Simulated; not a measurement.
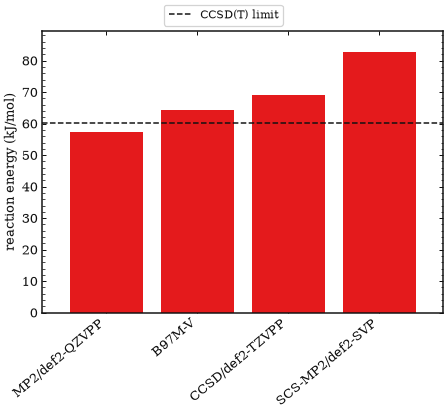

Electronic reaction energy of BH₂O₂F (OB(O)F) + CH₄S (CS) → CH₄BFOS (CSB(O)F) + H₂O (O) (SMILES in brackets) at several levels (functionals in def2-TZVPP unless a basis is named), isolated molecules at PBE0-D4 triple-zeta geometries, minima by their frequencies, no zero-point or thermal terms. The line is frozen-core CCSD(T) at the basis limit (MP2 extrapolated from triple and quadruple zeta, plus CCSD(T) less MP2 in a smaller set). The distance of MP2/def2-QZVPP, CCSD/def2-TZVPP and SCS-MP2/def2-SVP to the limit includes basis error. The limit lies 4.7 kJ/mol from CCSD(T)/def2-TZVPP, so the line itself is uncertain by a part of that.

> Which level comes closest to the line (CCSD(T) limit), and which misses most?

Closest MP2/def2-QZVPP (57.5 kJ/mol), against 60.1 kJ/mol; farthest SCS-MP2/def2-SVP (82.7 kJ/mol).

> What range do the values span, the line included?

From 57.5 kJ/mol (MP2/def2-QZVPP) to 82.7 kJ/mol (SCS-MP2/def2-SVP).

Caveats: one conformer of each flexible molecule.
